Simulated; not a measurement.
**What a change does: single-point calculation on C₂H₅NSi**

System: C₂H₅NSi.
Method of run 1: RKS wB97M-V/def2-SVP.

The geometry comes from this level: PBE0-D4/def2-TZVP. Text and figures count atoms from 1; the logs count them from 0 in places.

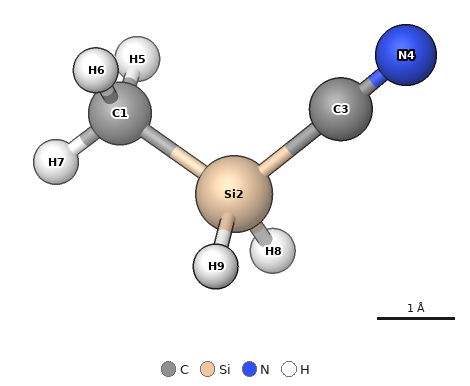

The input geometry (ball-and-stick view, seen at a tilt; atoms are numbered from 1 in the order of the input).

## Input file, run 1
```yaml
crystal:
  periodic: [false, false, false]
  atoms:
    - {symbol: C, position_ang: [-0.671988, 0.931072, -0.497452]}
    - {symbol: Si, position_ang: [-0.146826, -0.554561, 0.488325]}
    - {symbol: C, position_ang: [1.638349, -0.910122, 0.129781]}
    - {symbol: N, position_ang: [2.747288, -1.112382, -0.107584]}
    - {symbol: H, position_ang: [-0.554071, 0.746110, -1.566809]}
    - {symbol: H, position_ang: [-0.072811, 1.803412, -0.229774]}
    - {symbol: H, position_ang: [-1.721898, 1.160394, -0.300882]}
    - {symbol: H, position_ang: [-0.893291, -1.779446, 0.117002]}
    - {symbol: H, position_ang: [-0.236353, -0.330778, 1.950292]}
basis:
  gaussian: {orbitals: def2-SVP}
hamiltonian: {xc: {name: wB97M-V}}
output: {orbitals: {seedname: orbitals}}
```

Hardware: 2 CPU threads, shared host.

## Output (run 1)
```
Functional definition: wB97M-V
  parameter omega = 0.3/bohr
  parameter cx = 0.15
  parameter cx01 = 1.007
  parameter cx10 = 0.259
  parameter css00 = 0.443
  parameter css04 = -1.437
  parameter css10 = -4.535
  parameter css20 = -3.390
  parameter css43 = 4.278
  parameter cos00 = 1.000
  parameter cos10 = 1.358
  parameter cos20 = 2.924
  parameter cos21 = -8.812
  parameter cos60 = -1.390
  parameter cos61 = 9.142
  parameter b = 6.0
  parameter c = 0.01
  gx(w, u) = 1 - cx + cx01*u + cx10*w
  gss(w, u) = css00 + css04*u^4 + css10*w + css20*w^2 + css43*w^4*u^3
  gos(w, u) = cos00 + cos10*w + (cos20 + cos21*u)*w^2 + (cos60 + cos61*u)*w^6
  exchange = spin_sum(e_x_unif_sr(omega)*gx(b97_w, b97_u_x)) + cx*exact_x_sr(omega) + exact_x_lr(omega)
  correlation = spin_sum(e_c_pw_mod_same_spin*gss(b97_w, b97_u_same))
      + integral(e_c_pw_mod_opposite_spin*gos(b97_w_opposite, b97_u_opposite)) + vv10(b, c)
974 factors; their error is unknown
262 factors; integrals over basis functions are off by at most 8.1e-6 eV
mean field evaluation 1: about -11511.3086 eV, gradient 4.2e1 eV
mean field evaluation 2: about -11510.8744 eV, gradient 4.7e1 eV
mean field evaluation 4: about -11515.4358 eV, gradient 1.9e0 eV
mean field evaluation 8: about -11515.4570 eV, gradient 2.2e-2 eV
mean field -11515.45697440 eV, -423.1852383521 hartree, gradient 2.0e-5 eV, S^2 0.000000; 0 other end points of the search recorded, 0 dependent functions left out
reference -11515.45701151 eV, -423.1852397158 hartree; 19, 19 occupied and 66, 66 virtual orbitals, 974 factors
Total energy: -11515.45701151 eV, -423.1852397158 hartree
```

The input of run 2 differs as follows (lines with − go, lines with + come):
```diff
-  gaussian: {orbitals: def2-SVP}
+  gaussian: {orbitals: "def2-QZVPP.json"}
```

What does this change do to the results?

The total energy of run 2 is 175.3 kcal/mol lower, which measures the change of settings and not a stability. The HOMO goes from −11.71 to −11.80 eV. The LUMO goes from 1.84 to 1.04 eV. The basis functions go from 85 to 391.

## Output (run 2)
```
Functional definition: wB97M-V
  parameter omega = 0.3/bohr
  parameter cx = 0.15
  parameter cx01 = 1.007
  parameter cx10 = 0.259
  parameter css00 = 0.443
  parameter css04 = -1.437
  parameter css10 = -4.535
  parameter css20 = -3.390
  parameter css43 = 4.278
  parameter cos00 = 1.000
  parameter cos10 = 1.358
  parameter cos20 = 2.924
  parameter cos21 = -8.812
  parameter cos60 = -1.390
  parameter cos61 = 9.142
  parameter b = 6.0
  parameter c = 0.01
  gx(w, u) = 1 - cx + cx01*u + cx10*w
  gss(w, u) = css00 + css04*u^4 + css10*w + css20*w^2 + css43*w^4*u^3
  gos(w, u) = cos00 + cos10*w + (cos20 + cos21*u)*w^2 + (cos60 + cos61*u)*w^6
  exchange = spin_sum(e_x_unif_sr(omega)*gx(b97_w, b97_u_x)) + cx*exact_x_sr(omega) + exact_x_lr(omega)
  correlation = spin_sum(e_c_pw_mod_same_spin*gss(b97_w, b97_u_same))
      + integral(e_c_pw_mod_opposite_spin*gos(b97_w_opposite, b97_u_opposite)) + vv10(b, c)
1188 factors; their error is unknown
313 factors; integrals over basis functions are off by at most 9.2e-6 eV
mean field evaluation 1: about -11517.4847 eV, gradient 5.2e1 eV
mean field evaluation 2: about -11517.7512 eV, gradient 5.1e1 eV
mean field evaluation 4: about -11523.0348 eV, gradient 2.6e0 eV
mean field evaluation 8: about -11523.0565 eV, gradient 3.0e-2 eV
mean field evaluation 16: about -11523.0586 eV, gradient 1.9e-5 eV
mean field -11523.05862269 eV, -423.4645937742 hartree, gradient 1.9e-5 eV, S^2 0.000000; 0 other end points of the search recorded, 0 dependent functions left out
reference -11523.05868468 eV, -423.4645960523 hartree; 19, 19 occupied and 372, 372 virtual orbitals, 1188 factors
Total energy: -11523.05868468 eV, -423.4645960523 hartree
```

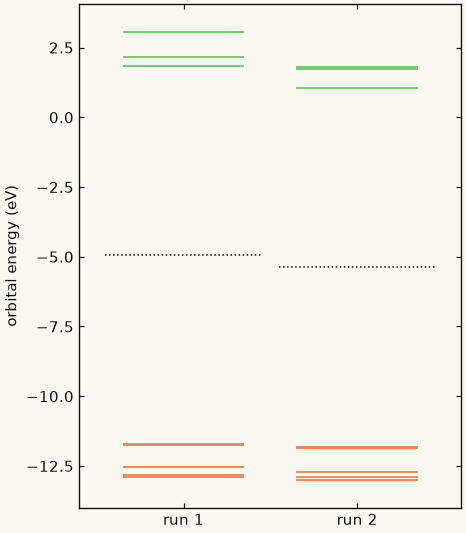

The five highest filled and three lowest empty orbital energies of the two runs; the dotted lines part filled from empty levels. The HOMO–LUMO gap is 13.55 eV in run 1 and 12.84 eV in run 2.

## The two runs side by side

| quantity | run 1 | run 2 |
| --- | --- | --- |
| outcome | converged | converged |
| total energy (hartree) | −423.185240 | −423.464596 |
| HOMO (eV) | −11.71 | −11.80 |
| LUMO (eV) | 1.84 | 1.04 |
| basis functions | 85 | 391 |
| wall time (shared host) | 2.6 s | 15 s |

Hardware used for the timed run behind this: 2 threads of AMD EPYC 7R13. The machine was shared with other jobs. The program was a development build.
